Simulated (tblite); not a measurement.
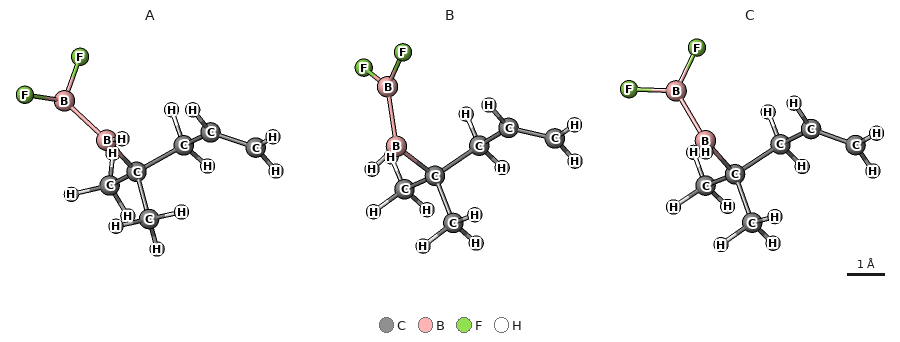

3 geometries from one relaxation of C₆H₁₂B₂F₂, in shuffled order. A ball-and-stick model, seen at a tilt.

Level of theory: GFN2-xTB geometry optimisation, gas phase in tblite. 

Question: Order the frames from highest to lowest energy.

Answer: A, C, B. They are steps 0, 116, 214, at +1.297 eV, +0.027 eV relative to the last. The largest move after the best rigid fit is that of an F atom, 2.21 Å. Largest moves by element: F 2.21 Å, H 1.66 Å, B 0.76 Å, C 0.29 Å. Near-neighbour distances that change, for instance: B–F 1.448 → 1.328 Å, C–C 1.499 → 1.549 Å, C–H 1.134 → 1.087 Å, C–C 1.461 → 1.496 Å. Bond angles that change, for instance: C–C–B 115.0° → 101.6°, C–C–B 105.7° → 114.9°, B–B–F 116.9° → 124.9°. Among other motions, groups turn about C–C by about 25°. Over 214 geometry steps the energy falls by 1.297 eV. Cost: 2.9 s on 1 thread of Arm Neoverse N1, on a shared host.
